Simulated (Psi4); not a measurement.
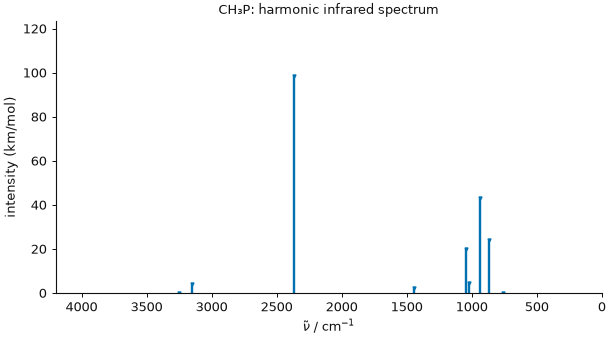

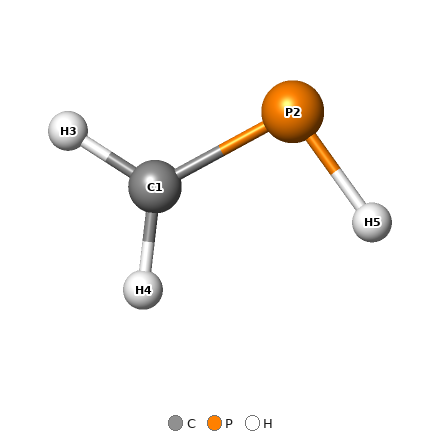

Infrared spectrum of CH₃P (phosphethene), SMILES C=P. Unscaled harmonic wavenumbers and double-harmonic intensities, ωB97X-D/cc-pVDZ (dispersion in the functional's name) in Psi4 1.11, at a geometry relaxed at this level, isolated molecule.

Which lines are the most intense?

2369.6 cm⁻¹ (98.6 km/mol), 934.1 cm⁻¹ (43.0 km/mol) and 868.8 cm⁻¹ (24.0 km/mol).

Which is the highest mode?

3248.5 cm⁻¹ (0.1 km/mol), a very weak line.

List the modes.

```tsv
cm⁻¹	km/mol
758.3	0.1
868.8	24.0
934.1	43.0
1022.5	4.5
1041.8	19.8
1443.2	2.5
2369.6	98.6
3147.3	3.9
3248.5	0.1
```

Note: double-zeta basis.

The Psi4 run behind this (5 atoms in its input) took 2.2 min (wall time) on one thread of Intel Xeon Platinum 8259CL (Skylake/Cascade Lake). The host was shared with other jobs, which can slow a run.
